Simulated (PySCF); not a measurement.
## Geometry relaxation of SiH6OF2

SiH6OF2, SMILES O[SiH3].F.F, computed with PBE0-D3(BJ)/def2-SVPD geometry optimisation, gas phase (PySCF 2.14.0).

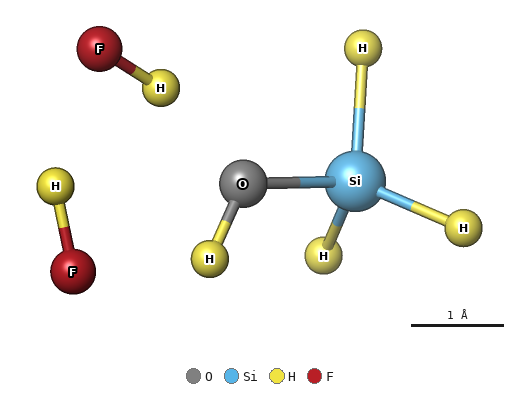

The starting structure (ball-and-stick view, seen at a tilt).

### Key numbers

| quantity | value |
| --- | --- |
| outcome | converged |
| total energy | −567.391108 hartree |
| dipole moment | 3.12 D |
| point group | C1 |
| hardware | 1 CPU thread, shared host |
| wall time | 76 s |
| peak memory | 0.57 GiB |

### Input file
```
{"job": {"xc": "PBE0", "basis": "def2-SVPD", "d3": "d3bj", "grid": 2, "kind": "geom", "shake": 0.01}, "charge": 0, "multiplicity": 1, "parts": [{"atoms": "0-5", "charge": 0, "multiplicity": 1}, {"atoms": "6-7", "charge": 0, "multiplicity": 1}, {"atoms": "8-9", "charge": 0, "multiplicity": 1}]}
O     -0.708156     0.160343     0.757668
Si     0.614493    -0.356740    -0.019093
H     -1.584805    -0.290181     0.718798
H      1.589504     0.702065     0.346953
H      0.345349    -0.425209    -1.459774
H      0.969488    -1.658807     0.515006
F     -3.327370     0.220887     1.784509
H     -2.972606     1.006410     2.191323
F     -1.539237     1.933936     2.302988
H     -1.054994     1.333209     1.688906
```

The first line tells a small driver script what to run in PySCF; the rest is the geometry in Å.

Command:
```bash
OMP_NUM_THREADS=1 python <driver script> task.json out
```

### What the program printed
```
step   0  E = -567.38435983  max force = 0.061594
step   1  E = -567.38952363  max force = 0.010151
step   2  E = -567.38994138  max force = 0.006215
step   3  E = -567.39073396  max force = 0.004811
step   4  E = -567.39090849  max force = 0.001439
step   5  E = -567.39097256  max force = 0.000590
step   6  E = -567.39100740  max force = 0.000406
step   7  E = -567.39106947  max force = 0.001394
step   8  E = -567.39109821  max force = 0.000906
step   9  E = -567.39110657  max force = 0.000477
step  10  E = -567.39110821  max force = 0.000189
optimisation converged
```

### Trajectory as extended XYZ (Å, eV, eV/Å), 11 frames, from step=0 to step=10
```
10
Properties=species:S:1:pos:R:3:forces:R:3 step=0 energy=-15439.31484
O    -0.7082    0.1603    0.7577   -3.1673   0.4853   1.2010
Si    0.6145   -0.3567   -0.0191    1.6508   0.0402  -0.7304
H    -1.5848   -0.2902    0.7188    0.8031   0.4515   0.1117
H     1.5895    0.7021    0.3469    0.2332  -0.1021  -0.1685
H     0.3453   -0.4252   -1.4598    0.0575  -0.0511  -0.4727
H     0.9695   -1.6588    0.5150    0.3639  -0.7228   0.1449
F    -3.3274    0.2209    1.7845    0.0642   0.4650   0.2675
H    -2.9726    1.0064    2.1913    0.0279  -0.5884  -0.3965
F    -1.5392    1.9339    2.3030    0.4144  -0.3905  -0.4758
H    -1.0550    1.3332    1.6889   -0.4477   0.4129   0.5188
10
Properties=species:S:1:pos:R:3:forces:R:3 step=1 energy=-15439.45535
O    -0.7816    0.1165    0.8597    0.5220   0.2415   0.0076
Si    0.6113   -0.4179    0.0439   -0.0418  -0.0625  -0.0842
H    -1.6037   -0.3732    0.8296   -0.3793  -0.2908  -0.0189
H     1.6510    0.5996    0.3377   -0.0420   0.0280   0.0364
H     0.3332   -0.4942   -1.4177   -0.0059   0.0009   0.0201
H     1.0051   -1.7561    0.5584    0.0030  -0.0299   0.0172
F    -3.4238    0.2742    1.9179    0.1570  -0.0387  -0.1683
H    -2.8404    1.0035    2.0380   -0.2209   0.1565   0.2611
F    -1.5481    2.0257    2.1951   -0.0792  -0.0464   0.0305
H    -1.0776    1.3436    1.6998    0.0871   0.0414  -0.1014
10
Properties=species:S:1:pos:R:3:forces:R:3 step=2 energy=-15439.46672
O    -0.7593    0.0889    0.8611    0.2246   0.0121  -0.1014
Si    0.6242   -0.4421    0.0318   -0.1208  -0.0023   0.0412
H    -1.5870   -0.4104    0.8358   -0.0079   0.1202   0.0879
H     1.6476    0.5892    0.3351    0.0173  -0.0020  -0.0058
H     0.3360   -0.5109   -1.4270    0.0221  -0.0182  -0.0179
H     1.0229   -1.7794    0.5478    0.0314  -0.0246  -0.0209
F    -3.3470    0.2659    1.8451   -0.2222  -0.0695   0.0237
H    -2.9435    1.0603    2.1490    0.1792  -0.1156  -0.1177
F    -1.5726    1.9911    2.1986    0.1959   0.2473   0.0495
H    -1.0499    1.3762    1.6671   -0.3196  -0.1474   0.0614
10
Properties=species:S:1:pos:R:3:forces:R:3 step=3 energy=-15439.48829
O    -0.7265    0.1084    0.8635   -0.2474  -0.0300   0.0397
Si    0.6371   -0.4493    0.0231   -0.0065   0.0631   0.0502
H    -1.5675   -0.3735    0.8565    0.1272   0.0362  -0.0090
H     1.6652    0.5786    0.3216    0.0456  -0.0251  -0.0302
H     0.3413   -0.5193   -1.4341   -0.0001  -0.0220  -0.0078
H     1.0309   -1.7882    0.5410    0.0011  -0.0117  -0.0195
F    -3.3701    0.2623    1.8420    0.0252   0.0583   0.0305
H    -2.9319    1.0402    2.1422    0.0168  -0.0637  -0.0571
F    -1.5407    2.0295    2.2073   -0.0895  -0.0692  -0.0186
H    -1.1023    1.3545    1.6726    0.1277   0.0639   0.0218
10
Properties=species:S:1:pos:R:3:forces:R:3 step=4 energy=-15439.49303
O    -0.7444    0.1186    0.8680    0.0740   0.0271  -0.0039
Si    0.6235   -0.4390    0.0314    0.0053  -0.0140  -0.0112
H    -1.5792   -0.3673    0.8596   -0.0369  -0.0292   0.0029
H     1.6664    0.5781    0.3183   -0.0045  -0.0040  -0.0008
H     0.3306   -0.5175   -1.4266   -0.0120  -0.0007   0.0056
H     1.0167   -1.7802    0.5450   -0.0101  -0.0009   0.0033
F    -3.3894    0.2638    1.8560    0.0238  -0.0511  -0.0404
H    -2.8976    1.0243    2.1117   -0.0072   0.0635   0.0337
F    -1.5613    2.0204    2.2029   -0.0255   0.0144   0.0396
H    -1.0744    1.3658    1.6856   -0.0070  -0.0051  -0.0288
10
Properties=species:S:1:pos:R:3:forces:R:3 step=5 energy=-15439.49478
O    -0.7362    0.1197    0.8701    0.0176   0.0293  -0.0009
Si    0.6260   -0.4438    0.0290   -0.0039  -0.0020   0.0017
H    -1.5727   -0.3650    0.8656   -0.0086  -0.0088   0.0065
H     1.6723    0.5708    0.3117    0.0032  -0.0067  -0.0057
H     0.3259   -0.5225   -1.4274   -0.0067  -0.0029   0.0001
H     1.0150   -1.7857    0.5436   -0.0050  -0.0034   0.0003
F    -3.3744    0.2597    1.8460   -0.0012  -0.0304  -0.0225
H    -2.9075    1.0307    2.1183    0.0143   0.0136   0.0051
F    -1.5652    2.0192    2.2109   -0.0111   0.0160   0.0064
H    -1.0812    1.3712    1.6819    0.0015  -0.0047   0.0091
10
Properties=species:S:1:pos:R:3:forces:R:3 step=6 energy=-15439.49573
O    -0.7293    0.1303    0.8737   -0.0106   0.0056   0.0052
Si    0.6240   -0.4463    0.0274   -0.0030   0.0010   0.0046
H    -1.5675   -0.3529    0.8765    0.0070   0.0041   0.0026
H     1.6797    0.5610    0.3006    0.0060  -0.0058  -0.0068
H     0.3147   -0.5282   -1.4268   -0.0054  -0.0022  -0.0007
H     1.0054   -1.7895    0.5444   -0.0047  -0.0020   0.0005
F    -3.3618    0.2531    1.8334   -0.0026  -0.0115  -0.0031
H    -2.9103    1.0291    2.1198    0.0127  -0.0151  -0.0209
F    -1.5726    2.0225    2.2144   -0.0040   0.0131   0.0147
H    -1.0824    1.3758    1.6885    0.0045   0.0128   0.0038
10
Properties=species:S:1:pos:R:3:forces:R:3 step=7 energy=-15439.49742
O    -0.7129    0.1571    0.8868   -0.0404   0.0009   0.0138
Si    0.6148   -0.4545    0.0253   -0.0121   0.0003   0.0065
H    -1.5555   -0.3209    0.9084    0.0247   0.0192  -0.0041
H     1.6991    0.5295    0.2689    0.0042  -0.0015  -0.0047
H     0.2776   -0.5449   -1.4223    0.0007   0.0005  -0.0033
H     0.9738   -1.8016    0.5486   -0.0006  -0.0002   0.0021
F    -3.3308    0.2293    1.8032    0.0090   0.0410   0.0220
H    -2.9097    1.0179    2.1067   -0.0058  -0.0717  -0.0377
F    -1.5930    2.0324    2.2359    0.0335  -0.0323  -0.0426
H    -1.0837    1.4041    1.7036   -0.0133   0.0438   0.0479
10
Properties=species:S:1:pos:R:3:forces:R:3 step=8 energy=-15439.49820
O    -0.7057    0.1798    0.8964   -0.0133  -0.0224   0.0030
Si    0.6044   -0.4571    0.0263   -0.0071   0.0019   0.0033
H    -1.5513   -0.2930    0.9287    0.0103   0.0118  -0.0105
H     1.7078    0.5103    0.2501    0.0021   0.0012  -0.0017
H     0.2510   -0.5528   -1.4172    0.0005   0.0012  -0.0003
H     0.9483   -1.8063    0.5549   -0.0019   0.0023   0.0030
F    -3.3144    0.2122    1.7847    0.0086   0.0314   0.0202
H    -2.9052    1.0045    2.0946   -0.0075  -0.0466  -0.0249
F    -1.6048    2.0396    2.2446    0.0150  -0.0120  -0.0140
H    -1.0787    1.4220    1.7176   -0.0068   0.0312   0.0219
10
Properties=species:S:1:pos:R:3:forces:R:3 step=9 energy=-15439.49842
O    -0.7061    0.1820    0.8965    0.0006  -0.0013   0.0106
Si    0.6014   -0.4589    0.0262   -0.0097   0.0027   0.0033
H    -1.5529   -0.2884    0.9272    0.0022   0.0077  -0.0073
H     1.7084    0.5054    0.2469    0.0001   0.0001  -0.0004
H     0.2455   -0.5548   -1.4167    0.0030  -0.0011  -0.0022
H     0.9414   -1.8082    0.5567    0.0021  -0.0004   0.0006
F    -3.3126    0.2067    1.7823    0.0060   0.0093   0.0064
H    -2.9011    0.9981    2.0892   -0.0080  -0.0123  -0.0045
F    -1.6081    2.0444    2.2471    0.0213  -0.0245  -0.0167
H    -1.0755    1.4304    1.7238   -0.0175   0.0199   0.0102
10
Properties=species:S:1:pos:R:3:forces:R:3 step=10 energy=-15439.49847
O    -0.7072    0.1829    0.8971    0.0097  -0.0060  -0.0044
Si    0.6008   -0.4579    0.0276   -0.0013   0.0019  -0.0008
H    -1.5550   -0.2855    0.9240   -0.0050   0.0002  -0.0030
H     1.7075    0.5064    0.2493   -0.0002   0.0002   0.0004
H     0.2470   -0.5534   -1.4160    0.0004  -0.0010   0.0006
H     0.9411   -1.8074    0.5577   -0.0004   0.0007   0.0010
F    -3.3140    0.2060    1.7844   -0.0003  -0.0054  -0.0046
H    -2.9011    0.9970    2.0887    0.0007   0.0056   0.0076
F    -1.6061    2.0431    2.2467   -0.0067   0.0091   0.0044
H    -1.0750    1.4307    1.7215    0.0030  -0.0052  -0.0011
```

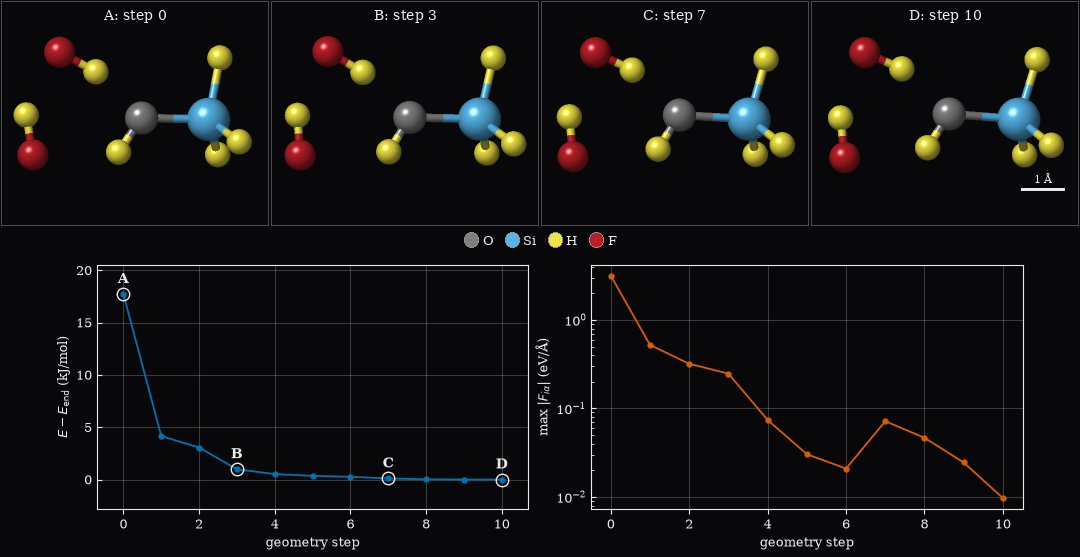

Frames of the relaxation (ball-and-stick view, seen at a tilt) above the curves, on which the letters mark them (steps are counted from 0).

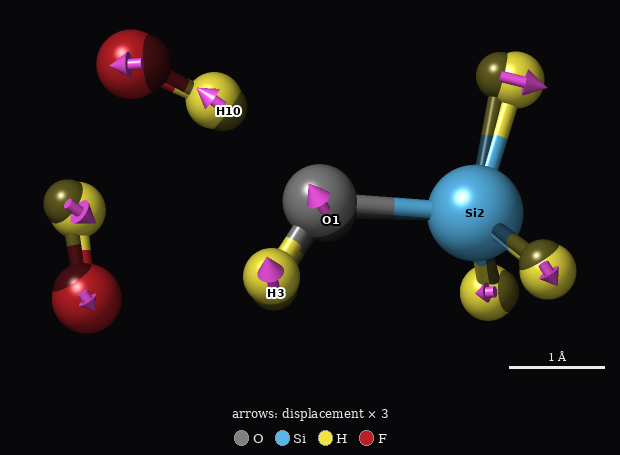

Start (faint) and end (solid) with the displacements as pink arrows, magnified 3 times (ball-and-stick view, seen at a tilt). The two geometries are laid on each other by the best rigid fit. The atom that moves furthest after the best rigid fit is H4 (0.17 Å). Largest moves by element: H 0.17 Å, O 0.13 Å, F 0.12 Å. Si stays in place. Among the contacts that change: O1–Si2 1.619 → 1.696 Å, Si2–H6 1.451 → 1.489 Å, Si2–H5 1.467 → 1.489 Å, F9–H10 0.986 → 0.966 Å. Among the angles that change: Si2–O1–H3 124.2° → 120.4°, O1–Si2–H4 101.0° → 104.6°. After 10 geometry steps the energy has fallen by 17.7 kJ/mol. The largest force component goes from 3.2 to 0.0097 eV/Å. (Atoms are counted from 1 in the order of the input.)

Hardware: one thread of Arm Neoverse V2. The machine was shared with other jobs.
